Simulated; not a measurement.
## Single-point calculation, with input and output: CH7B2GaO

The run: single-point calculation of CH7B2GaO. Method and program: RKS r2SCAN0-d4/def2-mTZVP.

The geometry comes from this level: PBE0-D4/def2-TZVP.

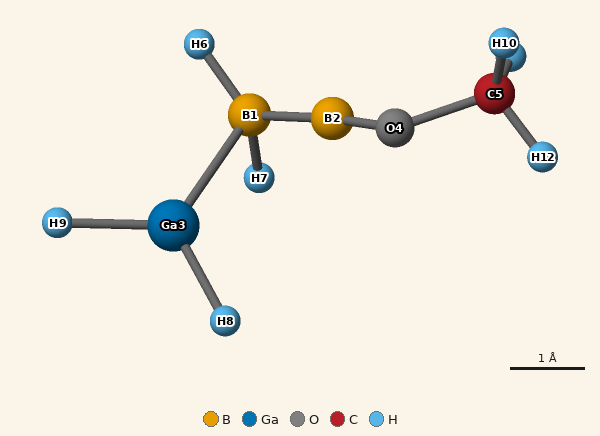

Figure 1. The structure (ball-and-stick view, seen at a tilt; atoms are numbered from 1 in the order of the input). Sticks mark near contacts. Bond lengths as drawn: B–B 1.55 Å, B–Ga 2.12 Å, B–H 1.19 to 1.22 Å, B–O 1.29 Å, C–H 1.09 Å, C–O 1.43 Å and Ga–H 1.58 Å.

**Input**
```yaml
crystal:
  periodic: [true, true, true]
  atoms:
    - {symbol: B, position_ang: [-0.934143, 0.979376, 0.899934]}
    - {symbol: B, position_ang: [0.015251, 0.311679, -0.127508]}
    - {symbol: Ga, position_ang: [-0.396597, -0.520152, 2.305688]}
    - {symbol: O, position_ang: [0.852981, -0.332303, -0.875609]}
    - {symbol: C, position_ang: [0.955401, -0.215134, -2.296452]}
    - {symbol: H, position_ang: [-0.763295, 2.078724, 1.335819]}
    - {symbol: H, position_ang: [-2.042041, 0.467085, 0.922701]}
    - {symbol: H, position_ang: [-0.328512, -2.060477, 1.946834]}
    - {symbol: H, position_ang: [-0.329797, -0.122751, 3.829178]}
    - {symbol: H, position_ang: [1.971756, 0.095171, -2.534621]}
    - {symbol: H, position_ang: [0.239926, 0.514193, -2.677648]}
    - {symbol: H, position_ang: [0.759080, -1.195431, -2.728315]}
basis:
  gaussian: {orbitals: def2-mTZVP, fitting: {mean_field: cc-pVTZ-jkfit}}
hamiltonian: {xc: {name: r2SCAN0}, dispersion: d4}
scf: {lower_state_search: light}
output: {forces: true}
```

Hardware: 4 threads of Arm Neoverse V1, 23 GiB of memory available, shared host.

Launched with:
```bash
dft run in.yaml --threads 4 --pin off --events-out ev --progress --plain --max-ram 10444MiB
```

**Output**
```
Error: YAML parse error: error: line 2 column 3: crystal: missing field `lattice` (a structure is typed as `lattice` and `atoms`, a molecule's as `atoms` in Å alone, or read from a run's directory, `checkpoint`)
 --> <input>:2:3
  |
1 | crystal:
2 |   periodic: [true, true, true]
  |   ^ crystal: missing field `lattice` (a structure is typed as `lattice` and `atoms`, a molecule's as `atoms` in Å alone, or read from a run's directory, `checkpoint`)
3 |   atoms:
4 |     - {symbol: B, position_ang: [-0.934143, 0.979376, 0.899934]}
  |
```

**What the run reported**

| quantity | value |
| --- | --- |
| outcome | refused by the program |

**Diagnosis**

A setting was made wrong on purpose: periodic. The program refused the input: “YAML parse error: error: line 2 column 3: crystal: missing field `lattice` (a structure is typed as `lattice` and `atoms`, a molecule's as `atoms` in Å alone, or read from a run's directory, `checkpoint`) --> <input>:2:3 | 1 | crystal: 2 | periodic: [true, true, true] | ^ crystal: missing field `lattice` (a structure …”

Time and hardware: the run behind this (12 atoms in its input) lasted 0.05 s of wall time on 4 threads of Arm Neoverse V1. The machine was shared with other jobs. The program was a development build.
